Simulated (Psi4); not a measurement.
# C2H6O (SMILES CCO) at HSE06/cc-pVDZ

Aim: the vertical ionisation energy of C2H6O at HSE06/cc-pVDZ, from 2 runs. 

The calculation is run with Psi4 1.11.

1 further run of the same task is left out (set aside as unsound or not needed).

## Step 1: The molecule

C2H6O: 9 atoms, total charge 0, spin state singlet. As SMILES, `CCO`. Geometry: relaxed at PBE0-D4/def2-TZVP. This is one conformer, not always the lowest.

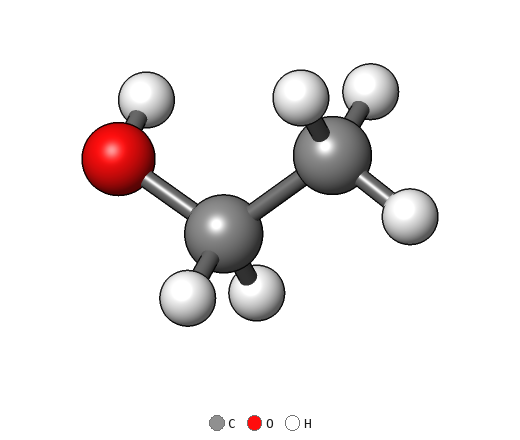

The structure, seen from a chosen angle (carbon grey, oxygen red, hydrogen white).

## Step 2: Energy and gradient at HSE06/cc-pVDZ

File c2h6o.xyz:

```xyz
9
C2H6O
C     -0.536400     0.571600    -0.468400
C      0.307400    -0.600000    -0.015300
O      1.205500    -0.261400     1.021600
H     -1.182000     0.285400    -1.302900
H      0.097600     1.400900    -0.789000
H     -1.181600     0.928100     0.340800
H      0.932300    -0.956600    -0.837500
H     -0.337800    -1.437600     0.285600
H      0.695000     0.069600     1.765000
```

File c2h6o.py:

```python
import psi4

psi4.set_memory('1600 MB')
psi4.set_num_threads(1)
psi4.set_output_file('output.dat', False)

with open('c2h6o.xyz') as f:
    atoms = ''.join(f.readlines()[2:])
geom = psi4.geometry('0 1\n' + atoms + 'symmetry c1\nno_reorient\nno_com')

psi4.set_options({
    'basis': 'cc-pVDZ',
    'puream': True,
    'e_convergence': 1e-09,
    'd_convergence': 1e-08,
    'scf_type': 'pk',
    'dft_radial_points': 99,
    'dft_spherical_points': 590,
})

E = psi4.gradient("hse06")
print('gradient / Eh bohr^-1')
print(E.np.round(6))
for k, v in sorted(psi4.core.scalar_variables().items()):
    print(f'{k:45s} {v:18.10f}')
```

On the command line:

```
$ python c2h6o.py
```

output.dat:

```text
[...]
  Running in c1 symmetry.
[...]
  Nuclear repulsion =   81.967640095839926
[...]
  Multiplicity = 1
[...]
  Nalpha       = 13
  Nbeta        = 13
[...]
    Number of basis functions: 72
[...]
   @RKS iter   1:  -154.60998734268546   -2.26641e-01   1.01206e-02 ADIIS/DIIS
[...]
   @RKS iter  11:  -154.87557857798896    5.74119e-12   1.68158e-09 DIIS
[...]
    Orbital Energies [Eh]
    ---------------------
    Doubly Occupied:
       1A    -19.188095     2A    -10.255758     3A    -10.208243
       4A     -1.025195     5A     -0.751792     6A     -0.623226
       7A     -0.496239     8A     -0.447303     9A     -0.427609
      10A     -0.374376    11A     -0.362617    12A     -0.314571
      13A     -0.259972
[...]
  @RKS Final Energy:  -154.87557857798896
   => Energetics <=
    Nuclear Repulsion Energy =             81.9676400958399256
    One-Electron Energy =                -372.1320495103234407
    Two-Electron Energy =                 152.0519116680891614
    DFT Exchange-Correlation Energy =     -16.7630808315945785
    Empirical Dispersion Energy =           0.0000000000000000
    VV10 Nonlocal Energy =                  0.0000000000000000
    Total Energy =                       -154.8755785779889607
[...]
 Multipole Moments:
 ------------------------------------------------------------------------------------
     Multipole            Electronic (a.u.)      Nuclear  (a.u.)        Total (a.u.)
 ------------------------------------------------------------------------------------
 L = 1.  Multiply by 2.5417464519 to convert [e a0] to [Debye]
 Dipole X            :        -14.3786117           13.7827175           -0.5958942
 Dipole Y            :          3.8187369           -3.7261620            0.0925749
 Dipole Z            :         -8.8982424            8.9433179            0.0450754
 Magnitude           :                                                    0.6047245
[...]
  -Total Gradient:
     Atom            X                  Y                   Z
    ------   -----------------  -----------------  -----------------
       1       -0.002147437046     0.004065354861    -0.000181775113
       2       -0.000950880542    -0.005638412021    -0.006716677729
       3       -0.005189752511     0.001129475655     0.003966795375
       4        0.003665619538     0.001002587213     0.004361383333
       5       -0.003355360507    -0.004484805889     0.001392762777
       6        0.003342385253    -0.001933285285    -0.004195545049
       7       -0.003215244572     0.002091295176     0.004334989218
       8        0.004026668693     0.004820966323    -0.000557019436
       9        0.003807799986    -0.001048791235    -0.002397837648
[...]
```

On the terminal:

```text
gradient / Eh bohr^-1
[[-0.002147  0.004065 -0.000182]
 [-0.000951 -0.005638 -0.006717]
 [-0.00519   0.001129  0.003967]
 [ 0.003666  0.001003  0.004361]
 [-0.003355 -0.004485  0.001393]
 [ 0.003342 -0.001933 -0.004196]
 [-0.003215  0.002091  0.004335]
 [ 0.004027  0.004821 -0.000557]
 [ 0.003808 -0.001049 -0.002398]]
CURRENT ENERGY                                   -154.8755785780
CURRENT REFERENCE ENERGY                         -154.8755785780
DD SOLVATION ENERGY                                 0.0000000000
DFT FUNCTIONAL TOTAL ENERGY                      -154.8755785780
DFT TOTAL ENERGY                                 -154.8755785780
DFT VV10 ENERGY                                     0.0000000000
DFT XC ENERGY                                     -16.7630808316
GRID ELECTRONS ALPHA                               12.9999996195
GRID ELECTRONS BETA                                12.9999996195
GRID ELECTRONS TOTAL                               25.9999992390
NUCLEAR REPULSION ENERGY                           81.9676400958
ONE-ELECTRON ENERGY                              -372.1320495103
PCM POLARIZATION ENERGY                             0.0000000000
PE ENERGY                                           0.0000000000
SCF ITERATION ENERGY                             -154.8755785780
SCF ITERATIONS                                     11.0000000000
SCF TOTAL ENERGY                                 -154.8755785780
TWO-ELECTRON ENERGY                               152.0519116681
XC GRID RADIAL POINTS                              99.0000000000
XC GRID SPHERICAL POINTS                          590.0000000000
XC GRID TOTAL POINTS                           497108.0000000000
```

Run time: 61 s. Hardware: 1 thread of Intel Xeon Platinum 8223CL at 3.00GHz (Skylake/Cascade Lake), shared host; peak memory 0.84 GiB.

## Step 3: The doublet cation: the energy at UHSE06/cc-pVDZ

File run.py:

```python
import numpy as np
from ase.calculators.psi4 import Psi4
from ase import Atoms

a = Atoms(['C', 'C', 'O', 'H', 'H', 'H', 'H', 'H', 'H'], positions=[
    [-0.536400, 0.571600, -0.468400],
    [0.307400, -0.600000, -0.015300],
    [1.205500, -0.261400, 1.021600],
    [-1.182000, 0.285400, -1.302900],
    [0.097600, 1.400900, -0.789000],
    [-1.181600, 0.928100, 0.340800],
    [0.932300, -0.956600, -0.837500],
    [-0.337800, -1.437600, 0.285600],
    [0.695000, 0.069600, 1.765000],
])
calc = Psi4(atoms=a, method='hse06', basis='cc-pVDZ', memory='1600MB', num_threads=1, charge=1, multiplicity=2, label='calc', reference='uks')
calc.psi4.set_options({'puream': True, 'e_convergence': 1e-09, 'd_convergence': 1e-08, 'scf_type': 'pk', 'dft_radial_points': 99, 'dft_spherical_points': 590, 'maxiter': 100})
a.calc = calc

print(f'energy: {a.get_potential_energy():.6f} eV')
```

On the command line:

```
$ python run.py
```

calc.dat:

```text
[...]
  Running in c1 symmetry.
[...]
  Nuclear repulsion =   81.967640095839926
[...]
  Multiplicity = 2
[...]
  Nalpha       = 13
  Nbeta        = 12
[...]
    Number of basis functions: 72
[...]
   @UKS iter   1:  -154.33969252394095    4.36540e-02   7.57559e-03 DIIS/ADIIS
[...]
   @UKS iter  15:  -154.49859626688172   -1.67972e-11   6.77384e-09 DIIS
[...]
   @S^2 Observed:                7.541734873E-01
[...]
    Orbital Energies [Eh]
    ---------------------
    Alpha Occupied:
       1A    -19.618179     2A    -10.549572     3A    -10.457996
       4A     -1.418642     5A     -1.036647     6A     -0.916834
       7A     -0.823387     8A     -0.764633     9A     -0.749911
      10A     -0.669871    11A     -0.624008    12A     -0.614417
      13A     -0.587609
    Alpha Virtual:
      14A     -0.194251    15A     -0.131284    16A     -0.108255
      17A     -0.098370    18A     -0.071781    19A     -0.049963
      20A     -0.045994    21A     -0.011557    22A      0.178663
      23A      0.198108    24A      0.219496    25A      0.234217
[...]
  @UKS Final Energy:  -154.49859626688172
   => Energetics <=
    Nuclear Repulsion Energy =             81.9676400958399256
    One-Electron Energy =                -364.2682236534530489
    Two-Electron Energy =                 144.2588030920391589
    DFT Exchange-Correlation Energy =     -16.4568158013077905
    Empirical Dispersion Energy =           0.0000000000000000
    VV10 Nonlocal Energy =                  0.0000000000000000
    Total Energy =                       -154.4985962668817194
[...]
 Multipole Moments:
 ------------------------------------------------------------------------------------
     Multipole            Electronic (a.u.)      Nuclear  (a.u.)        Total (a.u.)
 ------------------------------------------------------------------------------------
 L = 1.  Multiply by 2.5417464519 to convert [e a0] to [Debye]
 Dipole X            :          2.3582241           -2.8109399           -0.4527157
 Dipole Y            :         -0.9329493            0.7876083           -0.1453410
 Dipole Z            :          2.1037530           -1.7214091            0.3823438
 Magnitude           :                                                    0.6101331
[...]
```

On the terminal:

```text
energy: -4204.120943 eV
```

Wall time 78 s (1 thread of Intel Xeon Platinum 8223CL at 3.00GHz (Skylake/Cascade Lake), shared host); peak memory 0.85 GiB.

## Step 4: Results

Level: HSE06/cc-pVDZ.

| quantity | value |
| --- | --- |
| singlet C2H6O: total energy | -154.87558 Eh |
| singlet C2H6O: dipole moment | 1.54 D |
| singlet C2H6O: HOMO energy | -7.07 eV |
| singlet C2H6O: LUMO energy | 1.47 eV |
| singlet C2H6O: HOMO–LUMO gap | 8.54 eV |
| singlet C2H6O: largest force on an atom | 0.454 eV/Å |
| doublet cation: total energy | -154.49860 Eh |
| doublet cation: HOMO energy (highest over α and β) | -15.91 eV |
| doublet cation: LUMO energy (lowest over α and β) | -13.38 eV |
| doublet cation: ⟨S²⟩ | 0.754 |
| vertical ionisation energy (to the doublet cation) | 10.258 eV |

The vertical ionisation energy comes to 10.26 eV (237 kcal/mol). The largest force (singlet C2H6O) is 0.45 eV/Å: the shape isn't a stationary point for this species at this level. −ε(HOMO) before ionisation, 7.07 eV, is 3.18 eV below this ionisation energy.
